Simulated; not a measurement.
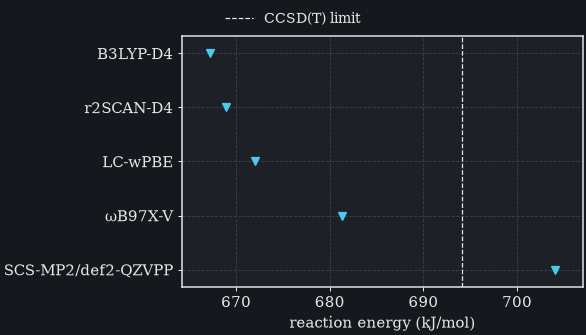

Electronic reaction energy of CH₄F₂Si (C[SiH](F)F) → F ([F]) [doublet] + CH₄FSi (C[SiH]F) [doublet] (SMILES in brackets) at several levels (functionals in def2-TZVPP unless a basis is named), isolated molecules at PBE0-D4 triple-zeta geometries, minima by their frequencies, no zero-point or thermal terms. The line is frozen-core CCSD(T) at the basis limit (MP2 extrapolated from triple and quadruple zeta, plus CCSD(T) less MP2 in a smaller set). No dispersion term is added to LC-wPBE. The distance of SCS-MP2/def2-QZVPP to the limit includes basis error. The limit lies 19.6 kJ/mol from CCSD(T)/def2-TZVPP, so the line itself is uncertain by a part of that.

What range do the values span, the line included?

From 667.2 kJ/mol (B3LYP-D4) to 704.1 kJ/mol (SCS-MP2/def2-QZVPP).

Give the values.

```csv
level,kJ/mol,less CCSD(T) limit
B3LYP-D4,667.2,−26.9
r2SCAN-D4,668.9,−25.2
LC-wPBE,672.1,−22.0
ωB97X-V,681.3,−12.8
SCS-MP2/def2-QZVPP,704.1,10.0
CCSD(T) limit,694.1,0.0
```
